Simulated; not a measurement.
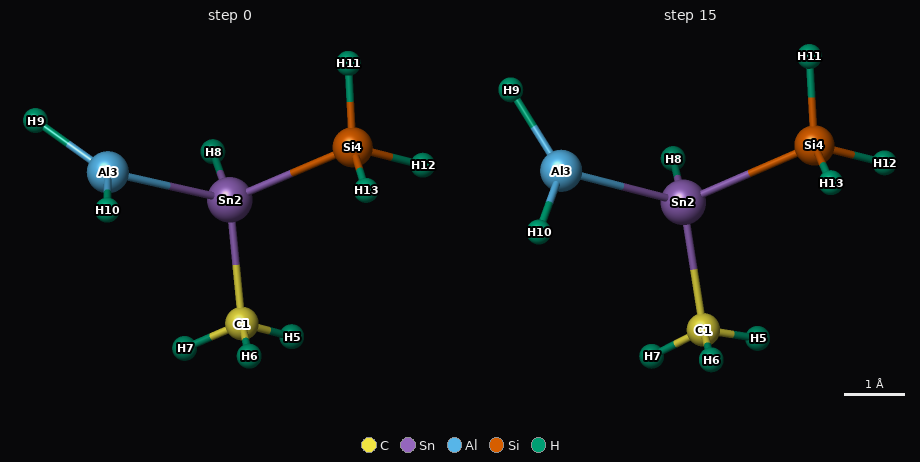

The structure of CH₉AlSiSn (coarse preliminary run) before (left) and after (right) a relaxation, at one scale.

Style: ball-and-stick. Shown at a tilt.

The start comes from a force field.

These are results of an electronic-structure code, RKS PBE-D4/def2-SVP, not measurements. Set-up: force threshold 0.03 eV/Å; at most 200 steps.

### Describe what moved and what it gained.

After 14 accepted moves (15 points after the start) the energy has fallen by 10.2 kcal/mol. Largest force component: 2.5 eV/Å at the start, 0.013 eV/Å at the end. The line search rejected the trial step at point 14 of the run, counted from 0. The forces were under the threshold at step 4 (counted from 0), but the run went on from there. The atom that moves furthest after the best rigid fit is H9 (0.70 Å). Largest moves by element: H 0.70 Å, Al 0.14 Å, Sn 0.12 Å, Si 0.12 Å, C 0.11 Å. Some distances before and after: Si4–H13 1.398 → 1.508 Å, Si4–H11 1.419 → 1.507 Å, C1–Sn2 2.102 → 2.190 Å, Sn2–Si4 2.516 → 2.599 Å. Among the angles between lasting bonds that change: H11–Si4–H13 115.2° → 107.8°, Si4–Sn2–H8 111.4° → 106.0°, C1–Sn2–Al3 108.8° → 113.6°. Among other motions, groups turn about Sn2–Al3 by about 30°.

Time and hardware: a run of the calculation behind this (13 atoms in its input) took 17 s (wall time) on 4 threads of Intel Xeon Platinum 8488C. Launch command: `dft run in.yaml --threads 4 --pin off --events-out ev --progress --plain --max-ram 10444MiB`. The host was shared with other jobs. The program was a development build.
